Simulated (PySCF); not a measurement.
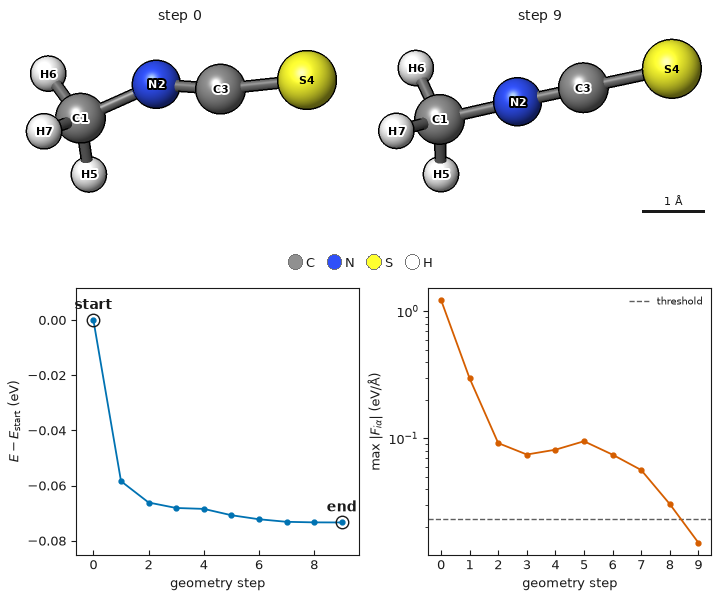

First and last geometry of a relaxation of C2H3NS, with the history of the run. Style: ball-and-stick. Shown at a tilt.

The start comes from GFN2-xTB.

Level of theory: PBE0-D3(BJ)/def2-SVP geometry optimisation, gas phase (PySCF). 

Q: Did the run converge, and what did it change?

A: It converged. Over 9 geometry steps the energy falls by 0.073 eV. Largest force component: 1.2 eV/Å at the start, 0.015 eV/Å at the end. The largest move after the best rigid fit is that of N2, 0.32 Å. By element the largest moves are N 0.32 Å, S 0.20 Å, H 0.16 Å, C 0.05 Å. Near-neighbour distances that change, for instance: C3–S4 1.557 → 1.587 Å, C1–H5 1.093 → 1.102 Å, N2–C3 1.189 → 1.181 Å, C1–N2 1.405 → 1.398 Å. Among the angles between lasting bonds that change: C1–N2–C3 150.6° → 179.2°, N2–C3–S4 170.0° → 179.9°, N2–C1–H6 107.8° → 110.8°. The run took roughly 22 core-seconds on a shared host.

```tsv
step	E − E(0), eV	largest force component, eV/Å
0	0.0000	1.2312
1	-0.0584	0.2970
2	-0.0661	0.0919
3	-0.0681	0.0747
4	-0.0684	0.0815
5	-0.0707	0.0950
6	-0.0722	0.0745
7	-0.0731	0.0564
8	-0.0733	0.0304
9	-0.0733	0.0151
```
